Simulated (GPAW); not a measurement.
## Parallel or opposed? Co layers across Os(0001)

Two Co films of 2 layers are parted by n layers of Os. Aim: the sign and size of their coupling as n grows.

Calculated with GPAW 26.7.0; PBE; plane waves with GPAW's PAW setups, scalar-relativistic.

**1. Set-up**

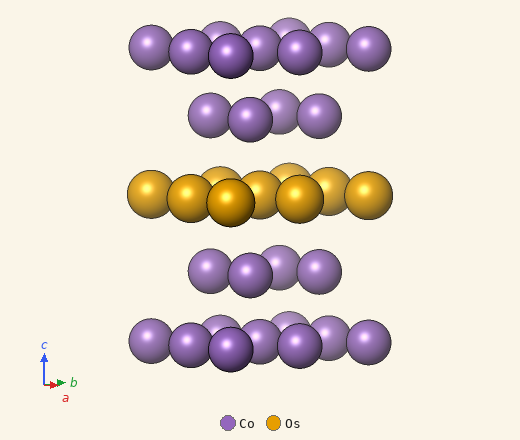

The starting structure, seen from the side, with the c axis up (cobalt purple, osmium orange). 2×2×1 cells are drawn. Some periodic images of atoms are drawn too.

The cell holds 5 atoms: 4 Co and 1 Os. Cell: a = 2.734 Å, b = 2.734 Å, c = 19.307 Å, α = 90.0°, β = 90.0°, γ = 120.0°. Model film: ideal sites on the in-plane mesh of the substrate or spacer, layer spacings from atomic volumes, unrelaxed, 12 Å of vacuum. Vacuum lies along c.

This is the thinnest of the films shown.

**2. The first case, n = 1**

This run shows input and output; the others differ in the layers and in the signs of the starting moments.

Input file order1.py:

```python
import json
import numpy as np
from ase import Atoms
from ase.parallel import paropen, parprint
from gpaw import GPAW

atoms = Atoms(['Co', 'Co', 'Os', 'Co', 'Co'],
    cell=[[2.734, 0.0, 0.0],
         [-1.367, 2.367713, 0.0],
         [0.0, 0.0, 19.306905]],
    scaled_positions=[[0.0, 0.0, 0.31077],
         [0.333333, 0.666667, 0.399584],
         [0.0, 0.0, 0.5],
         [0.333333, 0.666667, 0.600416],
         [0.0, 0.0, 0.68923]],
    pbc=True,
    magmoms=[1.8, 1.8, 0.0, 1.8, 1.8])
atoms.calc = GPAW(mode={'name': 'pw', 'ecut': 450},
    xc='PBE',
    kpts={'size': (20, 20, 1), 'gamma': True},
    occupations={'name': 'fermi-dirac', 'width': 0.05},
    convergence={'density': 1e-05, 'energy': 1e-05},
    maxiter=200,
    mixer={'name': 'pulay', 'beta': 0.03, 'nmaxold': 8, 'weight': 100},
    symmetry={'tolerance': 1e-4},
    txt='order1.txt')
e = atoms.get_potential_energy(force_consistent=True)
res = {'free_energy': e, 'energy_sigma0': atoms.get_potential_energy(), 'fermi_energy': atoms.calc.get_fermi_level()}
res['moments'] = atoms.get_magnetic_moments().tolist()
res['total'] = atoms.get_magnetic_moment()
parprint('site moments (muB):', np.round(res['moments'], 3))
parprint(f"total moment: {res['total']:.3f} muB")
parprint(f'free energy: {e:.6f} eV')
atoms.calc.write('order1.gpw')
with paropen('results.json', 'w') as f:
    json.dump(res, f)
```

Started as:

```
$ OMP_NUM_THREADS=1 mpirun -n 4 gpaw python order1.py > order1.log
```

Numbers of over 12 decimals in the logs are rounded to 6 here.

What it wrote:

```text
site moments (muB): [ 1.875  1.37  -0.068  1.37   1.875]
total moment: 6.312 muB
free energy: -40.774553 eV

--- order1.txt ---
Input parameters:
  mode=PW(ecut=450),
  convergence={'density': 1e-05, 'energy': 1e-05},
  kpts=MonkhorstPack(size=(20, 20, 1), gamma=True),
  maxiter=200,
  mixer=Pulay(name='pulay', nmaxold=8, beta=0.03, weight=100, sigma=0.015, g_ss=None),
  occupations=Occupations(name='fermi-dirac', width=0.05),
  symmetry=Symmetry(tolerance=0.0001),
  xc=XC(name='PBE')

Diagonalizing LCAO Hamiltonian
Converting LCAO to pw mode

       Co

        Co

       Os
        Co

       Co

Atoms  # Å, Bohr magnetons
|   | symbol |         x |        y |         z |    initial magnetic moments |
|---|--------|-----------|----------|-----------|-----------------------------|
| 0 |     Co |  0.000000 | 0.000000 |  6.000007 | ( 0.0000,  0.0000,  1.8000) |
| 1 |     Co | -0.000001 | 1.578476 |  7.714730 | ( 0.0000,  0.0000,  1.8000) |
| 2 |     Os |  0.000000 | 0.000000 |  9.653453 | ( 0.0000,  0.0000,  0.0000) |
| 3 |     Co | -0.000001 | 1.578476 | 11.592175 | ( 0.0000,  0.0000,  1.8000) |
| 4 |     Co |  0.000000 | 0.000000 | 13.306898 | ( 0.0000,  0.0000,  1.8000) |

Number of symmetries: 12

BZ-sampling:
  Number of BZ points: 400
  Number of IBZ points: 44

  Monkhorst-Pack size: [20, 20, 1]
  Monkhorst-Pack shift: [0.025, 0.025, 0.0]

Plane wave coefficients: 2743
Cutoff: 450.000000 eV

Spin-components: 2 (collinear spins)
Bands:           39
Projectors:      30
Spin-degeneracy: 1
Datatype:        complex128

Parallelization:
  kpt:    4
  domain: 1
  band:   1

Density:
  Valence electrons: 50.0
  Components: 2
  Grid points: [14 14 96]
  Charge: 0.0  # |e|

Potential:
  Grid points: [14 14 96]

[... setups left out ...]
Reference energy: -620534.796661  # eV

convergence criteria:
- Maximum integral of absolute [dens]ity change: 1e-05 electrons / valence electron
- Maximum [total energy] change in last 3 cyles: 1e-05 eV / valence electron
- Maximum integral of absolute [eigenst]ate change: 4e-08 eV^2 / valence electron
maximum number of iterations: 200

SCF iterations
|iter     |      energy | eigst |  dens |  magmom |
|---------|-------------|-------|-------|---------|
|iter:   1|       0s |  -42.485287 | +0.37 |       |  +7.2096|
|iter:   2|       3s |  -41.769956 | -1.22 | -0.92 |  +7.1605|
|iter:   3|       7s |  -41.345418 | -2.06 | -1.01 |  +7.1252|
|iter:   4|      11s |  -41.000379 | -2.14 | -1.10 |  +7.0720|
|iter:   5|      15s |  -40.615067 | -1.31 | -1.17 |  +6.9111|
|iter:   6|      18s |  -40.616516 | -2.60 | -1.35 |  +6.9072|
|iter:   7|      22s |  -40.620444 | -3.41 | -1.35 |  +6.9204|
|iter:   8|      26s |  -40.697958 | -1.83 | -1.34 |  +6.6256|
|iter:   9|      29s |  -40.729472 | -2.40 | -1.58 |  +6.5877|
|iter:  10|      33s |  -40.693817 | -2.41 | -1.59 |  +6.5779|
[... 24 iterations left out ...]
|iter:  35|     116s |  -40.753363c| -7.53c| -4.20 |  +6.3136|
|iter:  36|     117s |  -40.753363c| -7.56c| -4.33 |  +6.3135|
|iter:  37|     119s |  -40.753362c| -7.52c| -4.45 |  +6.3132|
|iter:  38|     121s |  -40.753362c| -7.81c| -4.66 |  +6.3131|
|iter:  39|     123s |  -40.753362c| -8.23c| -4.82 |  +6.3130|
|iter:  40|     124s |  -40.753361c| -8.45c| -4.87 |  +6.3129|
|iter:  41|     126s |  -40.753361c| -8.67c| -4.91 |  +6.3128|
|iter:  42|     128s |  -40.753361c| -9.03c| -4.91 |  +6.3127|
|iter:  43|     130s |  -40.753360c| -8.06c| -4.95 |  +6.3124|
|iter:  44|     131s |  -40.753360c| -8.70c| -5.17c|  +6.3124|

Converged in 44 steps
Energy contributions relative to reference atoms: (reference = -620534.796661)

Energy contributions:
  Kinetic:          36.664184
  Coulomb:         -31.872409
  Zero:              0.782881
  External:          0.000000
  Xc:              -46.306824
  Entropy:          -0.042385
  Spinorbit:         0.000000
  ----------------------------
  Free energy:     -40.774553
  Extrapolated:    -40.753360

dipole moment: (-16.166447, -18.927950, -0.000021)  # |e|*Ang

Total magnetic moment: (0.000000, 0.000000, 6.312406)

Local magnetic moments
|        x |        y |         z |
|----------|----------|-----------|
| 0.000000 | 0.000000 |  1.874760 |  # Co   0
| 0.000000 | 0.000000 |  1.369712 |  # Co   1
| 0.000000 | 0.000000 | -0.067663 |  # Os   2
| 0.000000 | 0.000000 |  1.369712 |  # Co   3
| 0.000000 | 0.000000 |  1.874760 |  # Co   4

Fermi level: 3.206
Eigenvalues  # (at kpt = [-0.000, -0.000, 0.000])
| band index |      eig [eV] | occ [0-1] |      eig [eV] | occ [0-1] |
|------------|---------------|-----------|---------------|-----------|
|          0 |       -42.723 |     1.000 |       -42.775 |     1.000 |
|        ... |               |           |               |           |
|         19 |         0.959 |     1.000 |         2.172 |     1.000 |
|         20 |         1.237 |     1.000 |         2.903 |     0.998 |
|         21 |         1.268 |     1.000 |         2.903 |     0.998 |
|         22 |         1.268 |     1.000 |         2.939 |     0.995 |
[...]
|         32 |         4.244 |     0.000 |         4.612 |     0.000 |
|         33 |         4.650 |     0.000 |         4.798 |     0.000 |
|         34 |         7.341 |     0.000 |         7.348 |     0.000 |
|        ... |               |           |               |           |
|         38 |        13.943 |     0.000 |        14.244 |     0.000 |

No gap
No difference between direct/indirect transitions
```

Run time: 2.3 min. Hardware: 4 MPI ranks of Arm Neoverse V1, shared host; peak memory 0.93 GiB.

Spin moment in the augmentation sphere by atom:

| atom | spin moment in the augmentation sphere (μB) |
| --- | --- |
| Co1 | 1.87 |
| Co2 | 1.37 |
| Os3 | -0.07 |
| Co4 | 1.37 |
| Co5 | 1.87 |

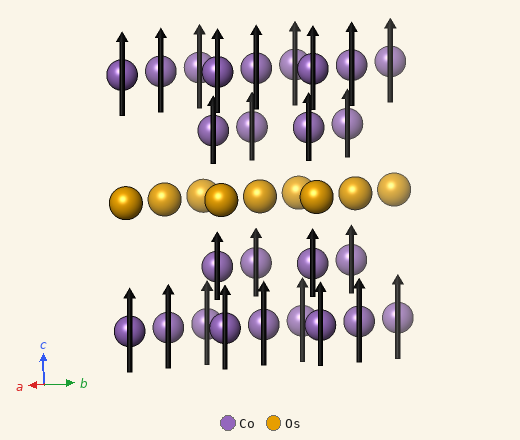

Spin moment in the augmentation sphere as arrows, the longest 1.87 μB. Up and down stand for the sign. Arrows give size and sign along the axis of quantisation, drawn up and down the page. 2×2×1 cells are drawn. Some periodic images of atoms are drawn too.

**3. The series**

Both alignments use one cell and one 20×20×1 mesh; energies are free energies at a smearing of 0.05 eV. With an energy per area of −J m1·m2 for the films' unit vectors, J = (E_opposed − E_parallel) / 2A; A = 6.473 Å², and 1 meV/Å² is 16.022 mJ/m².

| n | parallel (eV) | opposed (eV) | opposed less parallel (meV) | J (mJ/m²) | Co moment at the interface, parallel (μB) | largest Os moment, parallel (μB) |
| --- | --- | --- | --- | --- | --- | --- |
| 1 | -40.7746 | -40.8039 | -29.33 | -36.30 | 1.37 | -0.07 |
| 2 | -51.9684 | -51.9117 | +56.63 | +70.08 | 1.36 | -0.11 |
| 3 | -63.1195 | -63.1150 | +4.43 | +5.48 | 1.42 | -0.04 |
| 4 | -74.3172 | -74.3216 | -4.45 | -5.51 | 1.41 | -0.03 |
| 5 | -85.4947 | -85.4987 | -4.07 | -5.04 | 1.36 | -0.06 |
| 6 | -96.6910 | -96.6885 | +2.46 | +3.04 | 1.39 | -0.03 |
| 7 | -107.8821 | -107.8837 | -1.63 | -2.02 | 1.39 | -0.04 |
| 8 | -119.0648 | -119.0723 | -7.47 | -9.24 | 1.39 | -0.04 |

```
n = 5: J = -4.07 meV / (2 × 6.473 Å²) × 16.022 = -5.04 mJ/m²
```

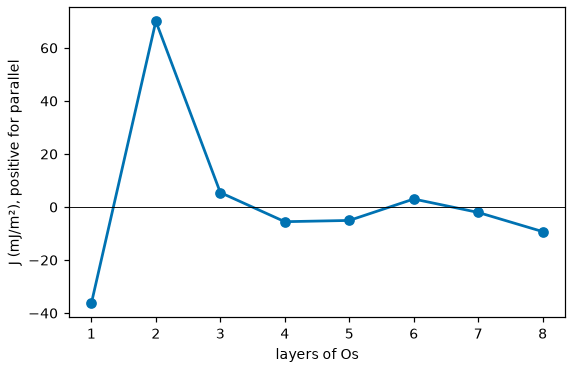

Coupling of the Co films against the thickness of the Os spacer.

**4. Outcome**

```yaml
strongest_coupling: +70.08 mJ/m² at n = 2
opposed_alignment_lower_by_over_1_mev_at: n = 1, 4, 5, 7, 8
changes_of_sign_among_values_over_1_mev: 4
```

The films prefer opposed alignment at n = 1, 4, 5, 7 and 8; the coupling is strongest at n = 2 and changes sign 4 times over the thicknesses shown. Differences under about 1 meV are not resolved: mesh and smearing were not tested, and they matter more as the spacer grows. Ideal, flat, unrelaxed interfaces usually couple far more strongly than grown samples. Spin–orbit coupling and non-collinear alignments are left out. In this two-layer stacking the registry of the two films alternates with odd and even n, which can add an alternation of its own.

[Logs and program files are shortened in this print: banners, set-up blocks, solver, clock and traceback lines can be left out without a mark of their own.]

[Logs are printed without paths, hosts, clocks, repeated set-up lines and the standing remarks that a program may print on its own settings, such as how far it seeks lower states.]

[Hosts, paths, dates, database ids (printed as entryN), source tags and the programs' standing remarks are cut or masked in the printed files.]

[Where a cell is said to come from a database of computed structures, the database is the Materials Project.]
